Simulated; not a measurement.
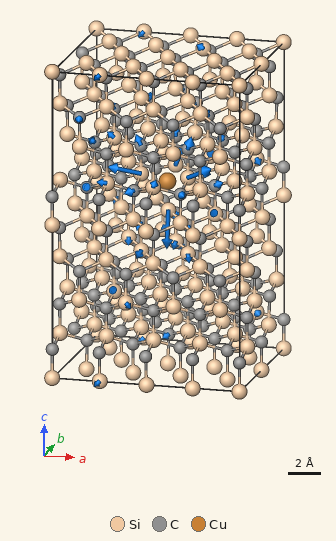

This is a relaxation of a defect cell of composition Si$_{128}$C$_{127}$Cu. The starting structure is drawn; blue arrows show the displacements, 10 times their true length.

Style: ball-and-stick. Shown: the cell of the calculation (origin shifted), slightly off an axis.

Theory: DFT, PBEsol, PAW, plane waves. (plane-wave cutoff 420 eV; k-point mesh 1 × 1 × 1; mesh shifted by (0.25, 0.25, 0.25); collinear spin; atoms relaxed in a fixed cell; force threshold 0.03 eV/Å; at most 80 steps)

Question: Which element moves most?

Answer: Silicon: up to 0.27 Å, against 0.10 Å for carbon.

Question: Describe the change and its energy.

Answer: A Si atom moves most: 0.27 Å along −c. Largest moves by element: Si 0.27 Å, C 0.10 Å, Cu 0.05 Å. The lattice vectors keep their values. Some distances before and after: Si–Si 3.045 → 3.479 Å, Si–Si 3.082 → 3.481 Å, Si–Si 3.088 → 3.464 Å, Cu–Si 1.840 → 2.125 Å. Among the angles between lasting bonds that change: Si–C–Si 111.8° → 102.9°, C–Si–C 106.4° → 114.4°, Si–C–Si 111.0° → 103.3°. After 4 geometry steps the energy has fallen by 6.744 eV per cell of the calculation. Largest force component: 7.1 eV/Å at the start, 0.02 eV/Å at the end. Cost: 36 s on 1 × NVIDIA GB300 Max-Q with 8 threads of Arm Neoverse-V2, peak memory 3.1 GiB.
